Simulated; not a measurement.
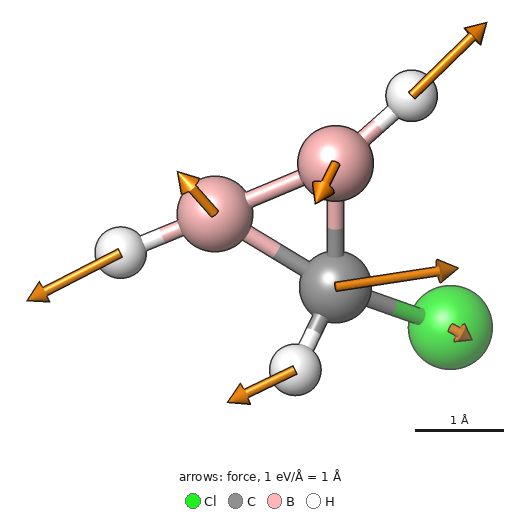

Starting geometry of CH₃B₂Cl with the computed forces as orange arrows. Style: ball-and-stick. Shown at a tilt.

The run prepares the start of a later molecular dynamics calculation, from a guessed geometry.

The calculation used an electronic-structure code, RKS revPBE/def2-SVP. (no spin polarisation; force threshold 0.02 eV/Å; at most 40 steps)

What follows when this structure is relaxed?

Answer. It isn't relaxed: the largest force vector, on the C atom, is 1.46 eV/Å. The final displacements have little in common with the starting forces (cosine between the two patterns 0.14). The energy falls by 45.9 kJ/mol in 11 accepted moves (12 points after the start). Largest force component: 1.4 eV/Å at the start, 0.014 eV/Å at the end. The line search rejected the trial step at point 8 of the run, counted from 0. An H atom moves most after the best rigid fit: 0.74 Å. Largest moves by element: H 0.74 Å, Cl 0.55 Å, C 0.28 Å, B 0.27 Å. Some distances before and after: B–H 1.995 → 1.417 Å, C–H 1.091 → 1.182 Å, B–C 1.532 → 1.467 Å, B–B 1.528 → 1.587 Å. Among the angles between lasting bonds that change: B–C–H 92.5° → 57.8°, Cl–C–B 119.2° → 142.7°, C–B–H 127.0° → 141.1°. The run took 18 s on 1 thread of Arm Neoverse V2 (shared host), peak memory 0.11 GiB.
